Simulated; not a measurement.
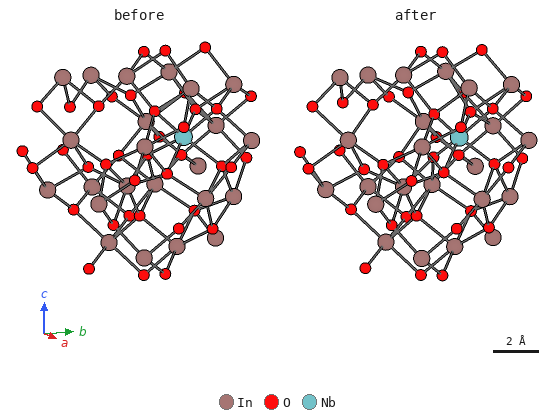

The structure of a defect cell of composition In₃₀O₄₈Nb (cell charge +1) before (left) and after (right) a relaxation, at one scale.

A ball-and-stick model of the atoms within 5.8 Å of the atom that moves most (axes of the cell of the calculation (origin shifted)), seen slightly off an axis.

The calculation used DFT, PBEsol, PAW, plane waves. Set-up: plane-wave cutoff 420 eV; k-point mesh 1 × 1 × 1; mesh shifted by (0.25, 0.25, 0.25); no spin polarisation; atoms relaxed in a fixed cell; force threshold 0.03 eV/Å; at most 80 steps.

Describe what moved and what it gained.

Answer. The atom that moves furthest is an O atom (0.43 Å roughly along [2 3 −1]). By element the largest moves are O 0.43 Å, Nb 0.11 Å, In 0.09 Å. The lattice vectors keep their values. Among the contacts that change: Nb–O 2.209 → 1.847 Å, Nb–O 2.239 → 1.951 Å, In–O 2.206 → 2.414 Å, Nb–O 2.146 → 1.947 Å. Among the angles between lasting bonds that change: In–O–Nb 123.8° → 142.8°, O–In–O 78.3° → 93.3°, O–In–O 79.5° → 92.8°. The energy falls by 4.326 eV per cell of the calculation in 6 accepted moves (7 points after the start). The largest force component goes from 3.6 to 0.012 eV/Å. The line search rejected the trial step at point 4 of the run.

Limits of the set-up: the cell is charged, on a uniform background, and energies carry no finite-size correction.

Run time: the PBEsol relaxation behind this (79 atoms in its input) took 26 s (wall time) on one NVIDIA H100 GPU, with 4 threads of AMD EPYC 7R13. Command: `dft run in.yaml --threads 4 --pin off --max-ram 42750MiB --runs-dir r --events-out ev --progress --plain --backend cuda --devices 0, --max-vram 37GiB`. The host was shared, and the program was a development build.
